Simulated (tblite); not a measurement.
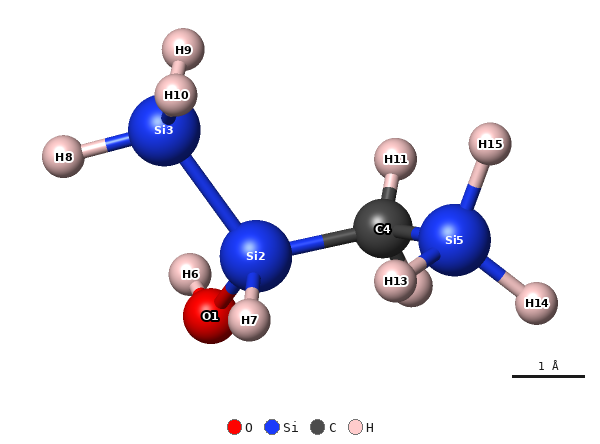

Figure 1. The structure as given in the input (ball-and-stick view, seen at a tilt; atoms are numbered from 1 in the order of the input).

**Run report: CH10OSi3, geometry relaxation (part 1 of 3)**

- system: CH10OSi3
- method: GFN2-xTB geometry optimisation, gas phase (tblite 0.8.0)

It belongs to a series of runs on one base structure; here: Si replaced by C.

## The input
```
{"job": {"kind": "relax", "xc": "GFN2-xTB", "basis": "xTB"}, "charge": 0, "multiplicity": 1}
O      1.295800    -1.953400    -0.878700
Si     0.486900    -0.455500    -0.624000
Si     2.031000     1.069100    -0.178200
C     -0.789700    -0.661700     0.691600
Si    -2.330300     0.328300     0.321400
H      2.025100    -2.111500    -0.262300
H     -0.184600    -0.111100    -1.863700
H      3.179200     0.896300    -1.082200
H      2.532700     1.047100     1.190700
H      1.501000     2.425400    -0.417500
H     -0.422000    -0.468900     1.715200
H     -1.121400    -1.741400     0.653000
H     -2.238500     0.905200    -1.023900
H     -3.516100    -0.538600     0.376300
H     -2.453500     1.378900     1.360400
```

The first line tells a small driver script what to run in tblite; the rest is the geometry in Å.

Hardware: 1 CPU thread, shared host.

Launched with:
```bash
OMP_NUM_THREADS=1 python <driver script> task.json out
```

## What the program printed
```
step      E/eV     max force
  0    -449.06452    2.453
  1    -449.23343    0.835
  2    -449.26683    0.481
  3    -449.28118    0.466
  4    -449.34911    0.527
  5    -449.36693    0.279
  6    -449.38169    0.272
  7    -449.39204    0.307
  8    -449.40377    0.331
  9    -449.41322    0.235
 10    -449.41903    0.173
 11    -449.42208    0.155
 12    -449.42451    0.141
 13    -449.42697    0.159
 14    -449.42926    0.139
 15    -449.43124    0.117
 16    -449.43285    0.111
 17    -449.43417    0.094
 18    -449.43529    0.100
 19    -449.43642    0.100
 20    -449.43762    0.092
 21    -449.43869    0.090
 22    -449.43947    0.069
 23    -449.44009    0.059
 24    -449.44077    0.066
 25    -449.44174    0.109
 26    -449.44326    0.150
 27    -449.44541    0.160
 28    -449.44769    0.112
 29    -449.44922    0.077
 30    -449.45002    0.066
 31    -449.45063    0.069
 32    -449.45125    0.064
 33    -449.45179    0.072
 34    -449.45214    0.067
 35    -449.45240    0.044
 36    -449.45268    0.046
 37    -449.45309    0.063
 38    -449.45361    0.071
 39    -449.45409    0.049
 40    -449.45446    0.044
 41    -449.45485    0.049
 42    -449.45533    0.073
 43    -449.45578    0.063
 44    -449.45617    0.059
 45    -449.45657    0.054
 46    -449.45706    0.073
 47    -449.45775    0.085
 48    -449.45858    0.068
 49    -449.45906    0.092
 50    -449.45956    0.119
 51    -449.45999    0.073
 52    -449.46206    0.130
 53    -449.46285    0.124
 54    -449.46349    0.093
 55    -449.46396    0.050
 56    -449.46487    0.059
 57    -449.46675    0.099
 58    -449.46671    0.503
 59    -449.47142    0.330
 60    -449.47423    0.125
 61    -449.47575    0.268
 62    -449.47706    0.136
 63    -449.47945    0.128
 64    -449.48115    0.406
 65    -449.48384    0.145
 66    -449.48581    0.059
 67    -449.48704    0.297
 68    -449.48813    0.085
 69    -449.48862    0.067
 70    -449.48985    0.123
 71    -449.49075    0.076
 72    -449.49248    0.090
 73    -449.49360    0.079
 74    -449.49461    0.112
 75    -449.49562    0.180
 76    -449.49692    0.185
 77    -449.49817    0.363
 78    -449.50048    0.184
 79    -449.50341    0.215
 80    -449.50775    0.359
 81    -449.50842    0.150
 82    -449.51194    0.258
 83    -449.51430    0.512
 84    -449.51730    0.238
 85    -449.52034    0.198
 86    -449.52545    0.217
 87    -449.52738    0.184
 88    -449.52939    0.148
 89    -449.53187    0.103
 90    -449.53588    0.136
 91    -449.53832    0.144
 92    -449.54066    0.106
 93    -449.54174    0.092
 94    -449.54217    0.065
 95    -449.54253    0.066
 96    -449.54295    0.089
 97    -449.54345    0.092
 98    -449.54396    0.078
 99    -449.54449    0.055
100    -449.54494    0.043
101    -449.54527    0.031
102    -449.54547    0.028
103    -449.54562    0.026
104    -449.54581    0.031
105    -449.54609    0.039
106    -449.54648    0.042
107    -449.54689    0.037
108    -449.54714    0.040
109    -449.54726    0.032
110    -449.54736    0.036
111    -449.54750    0.032
112    -449.54770    0.031
113    -449.54790    0.032
114    -449.54806    0.028
115    -449.54818    0.027
116    -449.54829    0.023
117    -449.54842    0.025
118    -449.54857    0.032
119    -449.54880    0.039
120    -449.54906    0.039
121    -449.54926    0.030
122    -449.54935    0.019
123    -449.54939    0.013
124    -449.54942    0.014
125    -449.54948    0.018
126    -449.54957    0.028
127    -449.54966    0.032
128    -449.54975    0.026
129    -449.54982    0.023
130    -449.54987    0.019
131    -449.54991    0.013
132    -449.54996    0.017
133    -449.55003    0.020
134    -449.55012    0.029
135    -449.55025    0.033
136    -449.55035    0.026
137    -449.55041    0.024
138    -449.55045    0.021
139    -449.55048    0.018
140    -449.55053    0.016
141    -449.55060    0.019
142    -449.55069    0.019
143    -449.55080    0.026
144    -449.55094    0.035
145    -449.55111    0.038
146    -449.55128    0.028
147    -449.55139    0.015
148    -449.55144    0.013
149    -449.55147    0.012
150    -449.55150    0.025
151    -449.55154    0.016
152    -449.55158    0.029
153    -449.55163    0.023
154    -449.55168    0.013
155    -449.55170    0.011
156    -449.55172    0.012
157    -449.55173    0.013
158    -449.55176    0.013
159    -449.55180    0.017
160    -449.55188    0.026
161    -449.55199    0.035
162    -449.55216    0.038
163    -449.55239    0.039
164    -449.55263    0.041
165    -449.55286    0.037
166    -449.55308    0.023
167    -449.55323    0.024
168    -449.55330    0.027
169    -449.55339    0.027
170    -449.55345    0.020
171    -449.55359    0.022
172    -449.55368    0.026
173    -449.55382    0.025
174    -449.55392    0.026
175    -449.55396    0.013
176    -449.55400    0.024
177    -449.55403    0.014
178    -449.55406    0.008
```

## Trajectory as extended XYZ (Å, eV, eV/Å), 32 of the 179 frames kept, from step=0 to step=178
```
15
Properties=species:S:1:pos:R:3:forces:R:3 step=0 energy=-449.06452
O     1.2958   -1.9534   -0.8787   -0.3730   1.3510   0.6050
Si    0.4869   -0.4555   -0.6240    1.0120  -2.0240  -0.9460
Si    2.0310    1.0691   -0.1782    0.8290   1.2300  -0.0260
C    -0.7897   -0.6617    0.6916   -0.7480  -1.5040   0.9780
Si   -2.3303    0.3283    0.3214   -0.7280   0.5860   0.2920
H     2.0251   -2.1115   -0.2623   -0.4760  -0.0520  -0.5010
H    -0.1846   -0.1111   -1.8637   -0.0320  -0.3420  -0.3910
H     3.1792    0.8963   -1.0822    0.0320   0.0850   0.1510
H     2.5327    1.0471    1.1907    0.1490   0.0280   0.1550
H     1.5010    2.4254   -0.4175    0.1490  -0.1210   0.0780
H    -0.4220   -0.4689    1.7152   -0.1380  -0.1740  -0.4920
H    -1.1214   -1.7414    0.6530    0.4360   0.8930   0.2800
H    -2.2385    0.9052   -1.0239   -0.1270   0.0910   0.1080
H    -3.5161   -0.5386    0.3763    0.0350   0.0780   0.0010
H    -2.4535    1.3789    1.3604   -0.0210  -0.1260  -0.2900
15
Properties=species:S:1:pos:R:3:forces:R:3 step=6 energy=-449.38169
O     1.2726   -1.9130   -0.8784    0.0520   0.0880  -0.0140
Si    0.5172   -0.4733   -0.6447   -0.0450  -0.1430  -0.0230
Si    2.0834    1.1504   -0.1723   -0.1150  -0.1100  -0.0090
C    -0.8421   -0.7207    0.6763    0.1050  -0.0200   0.1060
Si   -2.3809    0.3451    0.3514    0.0800  -0.1120   0.0240
H     2.0023   -2.1698   -0.3210   -0.0530  -0.0740  -0.0590
H    -0.1510   -0.2686   -1.9383    0.1030  -0.1620   0.0210
H     3.2454    0.9429   -1.0569   -0.0290   0.1460   0.1430
H     2.5853    1.0730    1.2158    0.0060   0.0930  -0.1540
H     1.5273    2.4886   -0.4065    0.1530  -0.0410   0.0630
H    -0.4367   -0.5071    1.6638    0.0300   0.2050   0.0920
H    -1.1099   -1.7776    0.7434   -0.0720   0.0610  -0.2550
H    -2.2845    0.9421   -0.9823   -0.0610   0.0710   0.0080
H    -3.5553   -0.5236    0.3833   -0.1270   0.0320   0.0640
H    -2.4776    1.4195    1.3445   -0.0270  -0.0350  -0.0080
15
Properties=species:S:1:pos:R:3:forces:R:3 step=11 energy=-449.42208
O     1.2834   -1.9054   -0.8974    0.0510  -0.1200  -0.0840
Si    0.5129   -0.4873   -0.6464    0.0160   0.0220  -0.0290
Si    2.0670    1.1466   -0.1759    0.0290  -0.0090   0.0290
C    -0.8369   -0.7228    0.6853   -0.0450   0.0800  -0.0420
Si   -2.3872    0.3307    0.3605   -0.0440   0.0290  -0.0380
H     1.9923   -2.2127   -0.3444    0.0460  -0.0810   0.0670
H    -0.1183   -0.3618   -1.9618   -0.0220  -0.0270  -0.0090
H     3.2615    0.9941   -1.0163    0.0070   0.0200  -0.0230
H     2.6034    1.1034    1.1932   -0.0370  -0.0030   0.0310
H     1.5708    2.5031   -0.3876   -0.0290   0.0620   0.0020
H    -0.4353   -0.4780    1.6710   -0.0440  -0.0680  -0.0240
H    -1.1210   -1.7789    0.7156    0.0590   0.1350   0.0080
H    -2.3148    0.9659   -0.9600   -0.0170  -0.0270  -0.0040
H    -3.5915   -0.5059    0.4040    0.0260   0.0280   0.0480
H    -2.4907    1.4170    1.3382    0.0030  -0.0380   0.0670
15
Properties=species:S:1:pos:R:3:forces:R:3 step=17 energy=-449.43417
O     1.3075   -1.9257   -0.9147    0.0080   0.0290   0.0460
Si    0.5316   -0.5034   -0.6621    0.0520   0.0270   0.0140
Si    2.0677    1.1517   -0.1731    0.0090   0.0400  -0.0320
C    -0.8316   -0.6964    0.6678   -0.0170  -0.0140  -0.0160
Si   -2.3971    0.3406    0.3593   -0.0060   0.0530   0.0180
H     1.9893   -2.2559   -0.3374   -0.0330  -0.0280   0.0120
H    -0.1138   -0.4060   -1.9725    0.0030  -0.0070  -0.0200
H     3.2690    1.0208   -1.0103   -0.0080   0.0090  -0.0010
H     2.5932    1.1113    1.2010   -0.0370  -0.0190   0.0210
H     1.5764    2.5180   -0.3777   -0.0280  -0.0580   0.0080
H    -0.4477   -0.4783    1.6655    0.0520   0.0630  -0.0310
H    -1.1155   -1.7475    0.6998   -0.0370  -0.0730  -0.0460
H    -2.3349    0.9691   -0.9648   -0.0300  -0.0120   0.0250
H    -3.6032   -0.4953    0.4312    0.0640   0.0270   0.0150
H    -2.4953    1.4050    1.3660    0.0090  -0.0360  -0.0140
15
Properties=species:S:1:pos:R:3:forces:R:3 step=23 energy=-449.44009
O     1.3230   -1.9267   -0.9087   -0.0050   0.0100   0.0120
Si    0.5463   -0.5025   -0.6700   -0.0010  -0.0450  -0.0220
Si    2.0734    1.1576   -0.1743   -0.0430  -0.0090  -0.0190
C    -0.8298   -0.6910    0.6483    0.0470   0.0090  -0.0200
Si   -2.3921    0.3535    0.3623    0.0060  -0.0020   0.0130
H     1.9754   -2.2936   -0.3196   -0.0460   0.0250   0.0280
H    -0.1038   -0.4309   -1.9804    0.0320   0.0140  -0.0250
H     3.2753    1.0402   -1.0110    0.0050   0.0180   0.0230
H     2.5685    1.1064    1.2110    0.0010  -0.0060   0.0000
H     1.5587    2.5144   -0.3715   -0.0190  -0.0170   0.0000
H    -0.4365   -0.4612    1.6398    0.0170  -0.0410   0.0030
H    -1.1215   -1.7419    0.6750    0.0140   0.0040   0.0170
H    -2.3594    0.9713   -0.9638   -0.0090   0.0440  -0.0110
H    -3.5892   -0.4842    0.4544   -0.0330  -0.0400   0.0090
H    -2.4925    1.3966    1.3865    0.0330   0.0350  -0.0090
15
Properties=species:S:1:pos:R:3:forces:R:3 step=29 energy=-449.44922
O     1.3464   -1.9396   -0.8987   -0.0040  -0.0600  -0.0350
Si    0.5612   -0.5165   -0.7071   -0.0030   0.0130  -0.0450
Si    2.0547    1.1545   -0.1838    0.0510   0.0250   0.0520
C    -0.8135   -0.6809    0.6089   -0.0220  -0.0400   0.0330
Si   -2.3846    0.3695    0.3716    0.0280  -0.0280   0.0000
H     1.9074   -2.3373   -0.2405   -0.0090   0.0120   0.0390
H    -0.0493   -0.4576   -2.0331   -0.0190  -0.0010  -0.0600
H     3.2864    1.0962   -0.9821   -0.0200   0.0090   0.0060
H     2.5188    1.0892    1.2136   -0.0030   0.0060  -0.0160
H     1.4967    2.4940   -0.3630   -0.0160   0.0390  -0.0090
H    -0.3867   -0.4708    1.5916   -0.0500   0.0330   0.0230
H    -1.1133   -1.7295    0.6438   -0.0140  -0.0170  -0.0220
H    -2.4143    1.0141   -0.9465    0.0240  -0.0390   0.0380
H    -3.5692   -0.4906    0.5039    0.0390   0.0460  -0.0020
H    -2.4450    1.4134    1.3994    0.0170   0.0020  -0.0010
15
Properties=species:S:1:pos:R:3:forces:R:3 step=34 energy=-449.45214
O     1.3483   -1.9516   -0.9005    0.0110   0.0090   0.0460
Si    0.5639   -0.5217   -0.7249    0.0120   0.0050   0.0130
Si    2.0513    1.1590   -0.1809   -0.0350  -0.0040  -0.0270
C    -0.8078   -0.6867    0.6014    0.0040   0.0030  -0.0230
Si   -2.3737    0.3694    0.3769   -0.0060   0.0230  -0.0010
H     1.8838   -2.3399   -0.2133   -0.0480   0.0240  -0.0400
H    -0.0390   -0.4622   -2.0584    0.0050  -0.0150   0.0200
H     3.2864    1.1120   -0.9746   -0.0190   0.0130   0.0070
H     2.5086    1.0865    1.2167   -0.0020   0.0140   0.0060
H     1.4781    2.4955   -0.3628    0.0150  -0.0140   0.0100
H    -0.3870   -0.4693    1.5856    0.0000  -0.0250  -0.0110
H    -1.1136   -1.7335    0.6337    0.0100  -0.0170   0.0020
H    -2.4189    1.0160   -0.9364    0.0350  -0.0180  -0.0210
H    -3.5585   -0.4841    0.5153   -0.0070   0.0120   0.0130
H    -2.4263    1.4186    1.4003    0.0240  -0.0110   0.0060
15
Properties=species:S:1:pos:R:3:forces:R:3 step=40 energy=-449.45446
O     1.3508   -1.9561   -0.8946    0.0060   0.0110  -0.0160
Si    0.5683   -0.5244   -0.7417   -0.0260  -0.0110   0.0110
Si    2.0360    1.1627   -0.1821   -0.0050   0.0210   0.0010
C    -0.8038   -0.6926    0.5805    0.0050  -0.0100   0.0270
Si   -2.3612    0.3779    0.3805    0.0020  -0.0090   0.0000
H     1.8373   -2.3512   -0.1784    0.0210  -0.0340   0.0190
H    -0.0191   -0.4837   -2.0809   -0.0130   0.0070  -0.0040
H     3.2772    1.1451   -0.9619    0.0210  -0.0070  -0.0270
H     2.4845    1.0910    1.2176   -0.0020   0.0010   0.0240
H     1.4556    2.4944   -0.3556   -0.0220   0.0310   0.0000
H    -0.3799   -0.4816    1.5640    0.0310  -0.0190   0.0200
H    -1.1077   -1.7401    0.6131   -0.0200  -0.0020  -0.0230
H    -2.4090    1.0111   -0.9383    0.0130   0.0080  -0.0170
H    -3.5484   -0.4654    0.5447   -0.0340   0.0050   0.0040
H    -2.3851    1.4207    1.4113    0.0210   0.0080  -0.0180
15
Properties=species:S:1:pos:R:3:forces:R:3 step=46 energy=-449.45706
O     1.3525   -1.9508   -0.8909    0.0360  -0.0130   0.0010
Si    0.5621   -0.5232   -0.7405    0.0100   0.0050  -0.0040
Si    2.0228    1.1749   -0.1828    0.0380   0.0040   0.0440
C    -0.8036   -0.7074    0.5851   -0.0100  -0.0140  -0.0060
Si   -2.3518    0.3766    0.3789    0.0320  -0.0260   0.0090
H     1.8182   -2.3559   -0.1653    0.0020  -0.0090  -0.0150
H    -0.0240   -0.4834   -2.0825    0.0000   0.0010   0.0310
H     3.2649    1.1538   -0.9683   -0.0360   0.0050   0.0170
H     2.4734    1.1010    1.2222   -0.0240   0.0080  -0.0690
H     1.4409    2.5086   -0.3514   -0.0050  -0.0060  -0.0010
H    -0.3712   -0.5119    1.5694   -0.0340  -0.0340  -0.0150
H    -1.1143   -1.7540    0.5972   -0.0030   0.0180   0.0100
H    -2.3717    0.9949   -0.9501   -0.0250  -0.0050   0.0250
H    -3.5585   -0.4410    0.5557    0.0210   0.0320  -0.0140
H    -2.3440    1.4259    1.4016   -0.0030   0.0330  -0.0130
```

The GFN2-xTB geometry optimisation behind this (15 atoms in its input) took 2.1 s on one thread of Arm Neoverse N1, with a peak memory of 0.18 GiB. The machine was shared with other jobs, which can slow a run.
